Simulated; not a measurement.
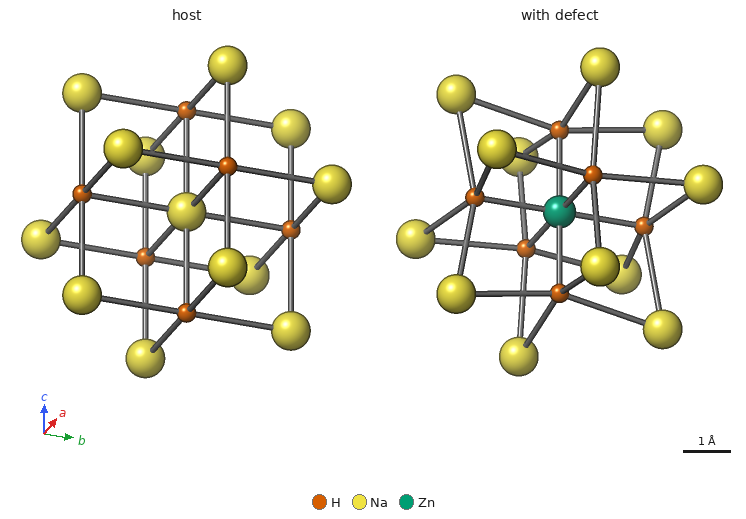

Left: perfect NaH. Right: the same region with one point defect, after relaxing the atoms in a supercell of 64 sites. Style: ball-and-stick. Shown: the atoms within 3.8 Å of one point, from a free direction.

Level of theory: DFT, PBEsol, PAW, plane waves. Set-up: plane-wave cutoff 420 eV; k-point mesh 1 × 1 × 1; mesh shifted by (0.25, 0.25, 0.25); no spin polarisation. Fermi-Dirac smearing of 0.01 eV. A uniform background neutralises the charged cell. The axes drawn are those of the host's conventional cell.

Question: Which defect is it?

Answer: A sodium atom is replaced by zinc.

The charge state of the cell is +1.

Question: How does the lattice respond?

Answer: In the host the Na atom has 6 H at 2.40 Å; the Zn atom ends with 6 H at 1.93 to 1.95 Å. Of the host's atoms, a hydrogen atom moves furthest from its site, by 0.46 Å.

Limits of the set-up: the cell is charged, on a uniform background, and energies carry no finite-size correction.

Cost: the run behind this (64 atoms in its input, 3 SCF iterations) took 28 s on 7 threads of Arm Neoverse V2. The command was `dft run in.yaml --threads 7 --pin off --max-ram 13300MiB --runs-dir r --events-out ev --progress --plain`. The machine was shared, and the program was a development build.
